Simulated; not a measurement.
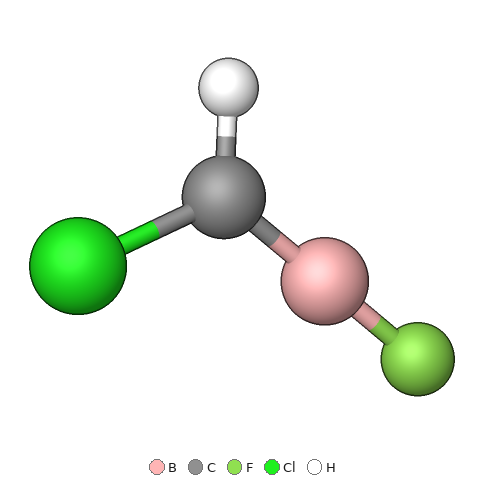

Every bond is drawn as one stick, whatever its order.

The geometry was computed by an optimisation with PBE0-D4/def2-TZVP. No frequency run is at hand to confirm it as a minimum.

Q: What is the molecular formula?

A: CHBClF, 5 atoms: 1 carbon, 1 hydrogen, 1 boron, 1 chlorine and 1 fluorine.

Q: Give the symmetry (Schoenflies symbol).

A: Cs.

Q: Count the bonded pairs by element.

A: 1 C–B, 1 B–F, 1 C–Cl, 1 C–H. Sticks follow a distance rule.

Q: How many atoms are distinct by symmetry?

A: 5: 1 B, 1 C, 1 F, 1 Cl, 1 H.

Cost: the PBE0-D4/def2-TZVP run behind this (5 atoms in its input) took 14 s (wall time) on 2 threads of Intel Xeon Platinum 8488C. The host was shared, so the time is rough. The program was a development build.
